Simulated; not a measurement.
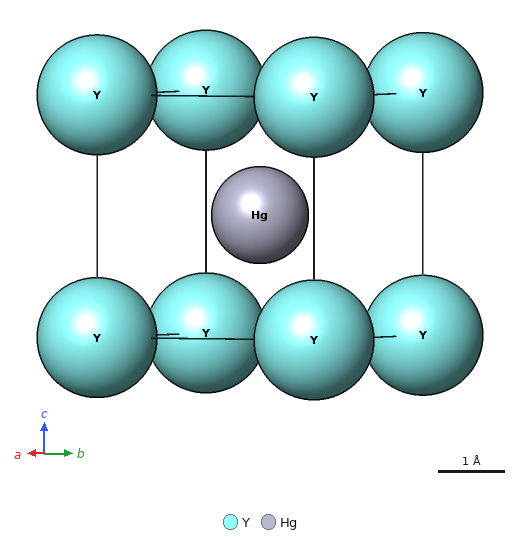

*The input geometry (spheres-only view of the cell of the calculation, seen at an oblique angle). An atom can appear more than once, as a periodic image.*

**Run report: YHg, single-point calculation**

- system: YHg (Pm-3m, 2 atoms in the cell)
- method: DFT, RPBE, plane waves, PAW, no spin polarisation

The structure was built on a prototype by a generator; it need not be a known phase.

**The program's output**
```
Engine: dft, aarch64-unknown-linux-gnu
Pseudopotentials: kind: paw
Pseudopotential: Y, paw, valence charge 11, recommended cutoff 420 eV (normal), Y.paw
Pseudopotential: Hg, paw, valence charge 20, recommended cutoff 420 eV (normal), Hg.paw
Functional definition: RPBE
  parameter kappa = 0.804
  parameter beta = 0.06672455060314922
  exchange = rpbe_x(kappa = kappa, mu = beta*pi^2/3)
  correlation = pbe_c(beta = beta)
Crystal: 2 atoms, lattice volume = 49.917 Å³
Basis set: ecut = 500 eV, 1309 PW (Γ), exchange–correlation on 54×54×54 points (8 copies of the dense FFT grid, shifted against one another)
Bands: 20, of which v1, the nominal top of the filled ones, is band 16 counted from 1 (15 counted from 0)
Symmetry: 48 space group operations
Space group: Pm-3m (ITA 221), of the structure as read, at distance tolerance 3.7e-5 Å
k-points: 56 of 1000
Non-local potential: Y, projectors of the file, l = 0: 3, l = 1: 2, l = 2: 2, l = 3: 1
Non-local potential: Hg, projectors of the file, l = 0: 3, l = 1: 2, l = 2: 2, l = 3: 1
PAW form: soft (Blöchl's): semilocal exchange-correlation on the pseudo side does not see the compensation charge
PAW frozen core: Y, regenerated for the run's functional, and the local potential with it (the file was generated under x = pbe(κ = 0.804, μ = 0.2195149727645171), c = pbe(β = 0.06672455060314922))
PAW frozen core: Hg, regenerated for the run's functional, and the local potential with it (the file was generated under x = pbe(κ = 0.804, μ = 0.2195149727645171), c = pbe(β = 0.06672455060314922))
PAW one-centre angular grid: Y, 590 points (default); XC on 64 Gauss nodes
PAW one-centre angular grid: Hg, 590 points (default); XC on 64 Gauss nodes
Initial density: superposition of atomic densities (neutral atoms: chi_scale 0, normalization atom), corrected by the library's trained network
Initial wavefunctions: pseudopotential atomic-orbital guess
Functional: x = rpbe, c = pbe(β = 0.06672455060314922)
SCF iter   1: F=—  HF=-17684.423121 eV  |F-HF|=—  |Δ(HF+E_count)|=         —  Δρ=2.11e-3  dr2=2.12e-3  ethr=1.77e-3  ⟨swp⟩=5.8  Hψ=4586  notcnv=0
preconditioner: auto → Kerker (q_TF=auto, 2.520 Å⁻¹)  [metal: Δε(μ)=0.011 eV  Ē_g=13.262 eV  σ=0.050 eV  W_gap=0.12  n_scr=18 (ndim 8)  ℏωp=24.1 eV  f_vac=0.000  D(μ)=2.07/eV (n_scr^D=18)]
SCF iter   2: F=—  HF=-17684.424372 eV  |F-HF|=—  |Δ(HF+E_count)|=   1.25e-3  Δρ=1.31e-3  dr2=8.37e-4  ethr=6.85e-6  ⟨swp⟩=2.2  Hψ=2035  notcnv=0
SCF iter   3: F=—  HF=-17684.424563 eV  |F-HF|=—  |Δ(HF+E_count)|=   1.91e-4  Δρ=2.61e-4  dr2=4.78e-5  ethr=2.70e-6  ⟨swp⟩=2.5  Hψ=1507  notcnv=0
SCF iter   4: F=—  HF=-17684.424559 eV  |F-HF|=—  |Δ(HF+E_count)|=   4.15e-6  Δρ=6.60e-5  dr2=1.15e-6  ethr=1.54e-7  ⟨swp⟩=2.1  Hψ=1474  notcnv=0
iter 5 did not close the SCF: its close was put off for the readings that it lacked (scf_convergence_deferred on its scf_iter line)
SCF iter   5: F=-17684.424559 eV  HF=-17684.424559 eV  |F-HF|=1.94e-8  |Δ(HF+E_count)|=   6.90e-7  Δρ=9.33e-6  dr2=2.64e-8  ethr=3.71e-9  ⟨swp⟩=2.9  Hψ=1919  notcnv=0
SCF iter   6: F=-17684.424560 eV  HF=-17684.424560 eV  |F-HF|=1.30e-9  |Δ(HF+E_count)|=   2.32e-8  Δρ=2.65e-6  dr2=4.09e-9  ethr=8.53e-11  ⟨swp⟩=5.3  Hψ=6119  notcnv=0
the search or the solves at the SCF's close seem to have found levels that the self-consistency loop had missed (the run counts 1). By its estimate they hold under 1e-12 electrons; where the run keeps them, the occupations were computed again with them
SCF 1 converged in 6 iterations: F = -17684.424560 eV  dr2 = 4.09e-9
  greatest PAW one-centre occupation: 1.000 electrons in one spin orbital (limit 2), on the Hg atom at site 1 (counted from 0), in its partial waves of l = 0
```

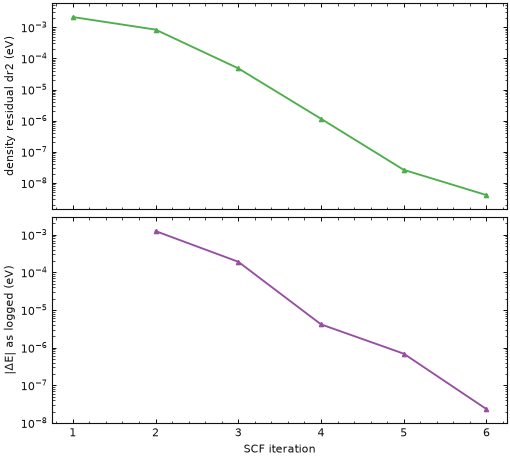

*Convergence of the self-consistent field: density residual dr2 and size of the energy change against the SCF iteration.*

The residual falls at every step.

```
SCF converged after 6 iterations
Free energy (F): -17684.424560 eV
Harris-Foulkes:  -17684.424560 eV  (|F-HF|=1.30e-9)
Internal energy: -17684.421943 eV  (E = F + TS)
E sigma→0 (E₀):  -17684.423251 eV
Entropy (-TS):   -0.002616 eV (-1.308 meV/atom)
Fermi energy:    14.056147 eV
--- Per-component energies (eV) ---
  E_band       = -493.145103
  E_kinetic    = 909.988780
  E_local      = -3325.831702  (includes V_loc(G=0)·N_el)
  E_nonlocal   = 116.938181
  E_hartree    = 1380.126262
  E_xc         = -396.605198
  E_vxc        = -464.248579  (∫ρ·V_xc dr)
  E_paw        = -12788.389864  (= ΣΔE_a)
  E_vpaw       = -490.247969  (= ΣTr[D̂ρ^β])
  E_aug_tail   = 0.000395  (compensation charges beyond the density's cutoff)
  E_ewald      = -3580.519491
  E_core_change = -0.129306  (= ΣΔE_core)
  E_smearing   = -0.002616  (= −TS)
  E_closure    = -0.000000  (closes the sum)
  Σ components = -17684.424560   (vs F -17684.424560, Δ=0.00e0)
--- Forces (eV/Å), atoms counted from 1 ---
  atom   1  Y      0.00000000    -0.00000000    -0.00000000
  atom   2  Hg     0.00000000    -0.00000000     0.00000000
  max |Σ_I F_I| component: 6.12e-29 eV/Å
--- Stress (GPa, compression-positive) ---
        4.838456       0.000000       0.000000
        0.000000       4.838456       0.000000
        0.000000      -0.000000       4.838456
  P = ⅓ Tr σ = 4.8385 GPa (48.385 kbar)
--- Band table (eV; the first three rows and the last of 56) ---
  k-point 0: bands = ["-101.4069", "-49.8439", "-49.8439", "-49.8439", "-29.2210", "-9.1063", "-9.1063", "-9.1063", "6.0768", "6.2357", "6.2357", "6.8174", "6.8174", "6.8174", "14.2944", "14.2944", "17.8205", "17.8205", "17.8205", "18.4893"]
  k-point 1: bands = ["-101.4069", "-49.8441", "-49.8438", "-49.8438", "-29.2194", "-9.1315", "-9.1047", "-9.1047", "6.2055", "6.2501", "6.3005", "6.8063", "6.8063", "6.8233", "14.2370", "14.2719", "17.0719", "17.0719", "17.7955", "17.8692"]
  k-point 2: bands = ["-101.4069", "-49.8448", "-49.8438", "-49.8438", "-29.2153", "-9.1968", "-9.1003", "-9.1003", "6.2884", "6.3564", "6.7046", "6.7776", "6.7776", "6.8387", "13.7711", "14.2116", "16.2376", "16.2376", "17.2482", "17.7304"]
  k-point 55: bands = ["-101.4068", "-49.8461", "-49.8461", "-49.8461", "-29.1743", "-9.2959", "-9.2959", "-9.2959", "6.4928", "6.4928", "6.4928", "7.2326", "7.2326", "12.0436", "12.0436", "12.0436", "12.1795", "18.8955", "18.8955", "19.4240"]
```

**File rho_z.tsv**
```
# z_ang	rho[e/angstrom^3]
# format = dft-planar-average/11
# lattice	3.682001707	0.000000000	0.000000000
# lattice	0.000000000	3.682001707	0.000000000
# lattice	0.000000000	0.000000000	3.682001707
# sites	2
# site	39	0.000000000	0.000000000	0.000000000
# site	80	1.841000854	1.841000854	1.841000854
0.000000	5.864374e-1
0.136370	5.750469e-1
0.272741	5.367412e-1
0.409111	4.687579e-1
0.545482	3.843274e-1
0.681852	3.095394e-1
0.818223	2.685223e-1
0.954593	2.778985e-1
1.090963	3.593103e-1
1.227334	5.223896e-1
1.363704	7.520408e-1
1.500075	1.011061e0
1.636445	1.242807e0
1.772816	1.382189e0
1.909186	1.382189e0
2.045557	1.242807e0
2.181927	1.011061e0
2.318297	7.520408e-1
2.454668	5.223896e-1
2.591038	3.593103e-1
2.727409	2.778985e-1
2.863779	2.685223e-1
3.000150	3.095394e-1
3.136520	3.843274e-1
3.272890	4.687579e-1
3.409261	5.367412e-1
3.545631	5.750469e-1
```

**File v_z.tsv**
```
# z_ang	v_es[eV]	v_tot[eV]
# format = dft-planar-average/11
# xc	rpbe
# density_cutoff_ev	2000
# datasets	Y=:simpson_from_first_knot:soft:shift=327041	Hg=:simpson_from_first_knot:soft:shift=408615
# lattice	3.682001707	0.000000000	0.000000000
# lattice	0.000000000	3.682001707	0.000000000
# lattice	0.000000000	0.000000000	3.682001707
# sites	2
# site	39	0.000000000	0.000000000	0.000000000
# site	80	1.841000854	1.841000854	1.841000854
0.000000	2.841932e0	-8.123251e0
0.136370	3.109508e0	-7.785245e0
0.272741	3.893258e0	-6.803780e0
0.409111	5.127261e0	-5.279412e0
0.545482	6.677488e0	-3.396756e0
0.681852	8.303499e0	-1.470816e0
0.818223	9.611714e0	2.968922e-3
0.954593	1.006643e1	4.170188e-1
1.090963	9.517269e0	-4.080672e-1
1.227334	8.431705e0	-1.950717e0
1.363704	7.330461e0	-3.628022e0
1.500075	6.471516e0	-5.030431e0
1.636445	5.928176e0	-5.942278e0
1.772816	5.675160e0	-6.383190e0
1.909186	5.675160e0	-6.383190e0
2.045557	5.928176e0	-5.942278e0
2.181927	6.471516e0	-5.030431e0
2.318297	7.330461e0	-3.628022e0
2.454668	8.431705e0	-1.950717e0
2.591038	9.517269e0	-4.080672e-1
2.727409	1.006643e1	4.170188e-1
2.863779	9.611714e0	2.968922e-3
3.000150	8.303499e0	-1.470816e0
3.136520	6.677488e0	-3.396756e0
3.272890	5.127261e0	-5.279412e0
3.409261	3.893258e0	-6.803780e0
3.545631	3.109508e0	-7.785245e0
```

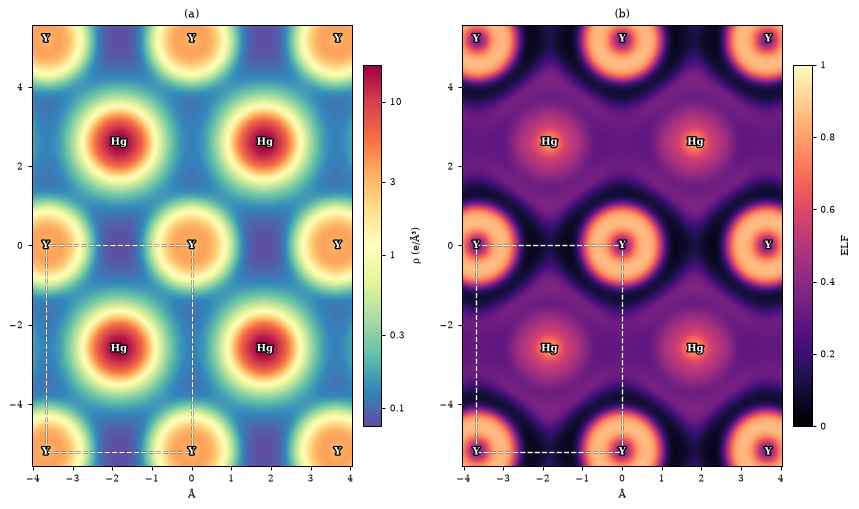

*(a) valence pseudo-density; (b) electron localisation function on the (011) plane of the conventional cell.*

Y–Hg (3.19 Å): ρ is about 0.17 e/Å³ halfway; the ELF is about 0.25 at the midpoint (no shared electron pair). Away from the nuclei the density in this plane falls to 0.08 e/Å³ at its lowest. The strong features right at Y and Hg lie inside the PAW spheres (semicore, d or f shells) and say nothing about bonding. The fields are those of the smooth PAW valence density.

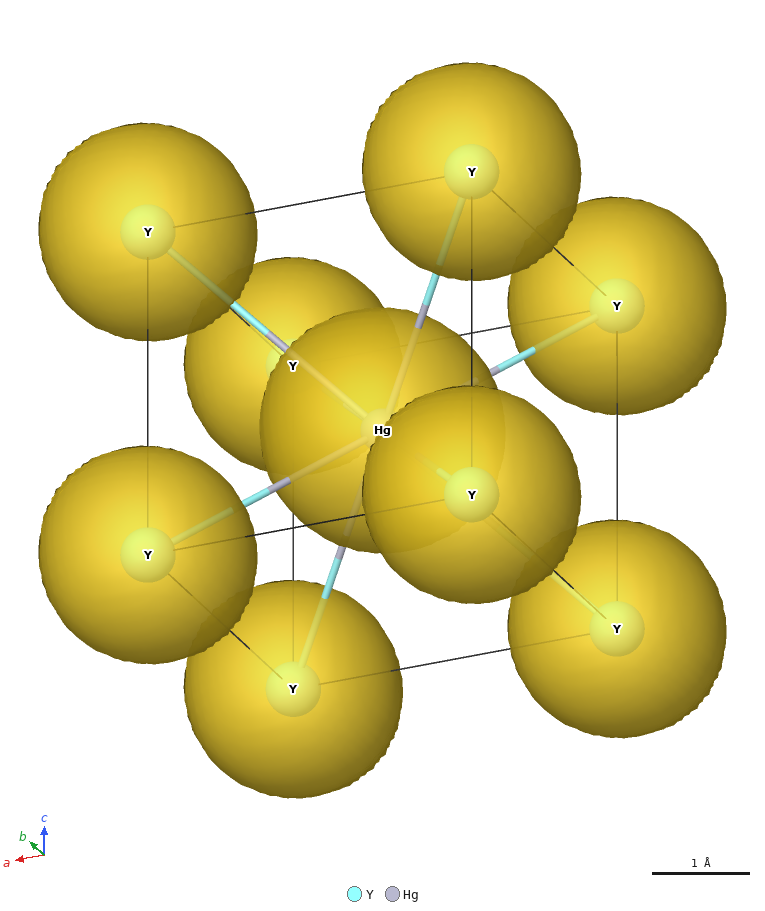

*Isosurface of the valence charge density (pseudo) at 0.3 e/Å³ (yellow), seen at an oblique angle. Sticks mark near contacts. The outline is the cell set on symmetry axes.*

At this value the density breaks into separate islands; it holds about 85 % of the electrons treated as valence (semicore included). It is pinched off along the Y–Hg (3.19 Å) contacts. On the grid the lowest density along these lines, outside the cores, is 0.15 e/Å³ (Y–Hg, 3.19 Å).

This output came from the following input.

**Input**
```yaml
crystal:
  lattice:
    - [3.6820017071, 0.0, 0.0]
    - [0.0, 3.6820017071, 0.0]
    - [0.0, 0.0, 3.6820017071]
  atoms:
    - { symbol: "Y", position: [0.0, 0.0, 0.0] }
    - { symbol: Hg, position: [0.5, 0.5, 0.5] }
basis:
  ecutwfc: 500
  ecutrho_ratio: 4
kpoints:
  mp_grid: { grid: [10, 10, 10] }
hamiltonian:
  xc: rpbe
scf:
  occupations: { method: gaussian, width: 0.05 }
  algorithm: density_mixing
output:
  forces: true
  stress: true
  write_density: true
  write_potential: true
  elf: true
  volumetric_format: npy
```

Run as:
```bash
dft run input.yaml --threads 4 --pin off --max-ram 9216MiB --backend cpu --events-out ev --progress --plain --runs-dir out
```

**Results in brief**

- outcome: converged
- space group (tolerance 0.01 Å): Pm-3m (221)
- electrons treated: 31
- free energy: −17684.4246 eV
- Fermi energy: 14.056 eV
- pressure: 4.84 GPa
- largest force (length of the vector): under 0.001 eV/Å
- hardware: 4 threads of Arm Neoverse V1, 24 GiB of memory available, shared host
- wall time: 1.6 s (CPU time 5.4 s)
- peak memory: 0.39 GiB

**Remarks**

Settings chosen away from the usual ones: hamiltonian.xc = "rpbe", scf.algorithm = "density_mixing". Spin–orbit coupling is left out, which matters for Hg.
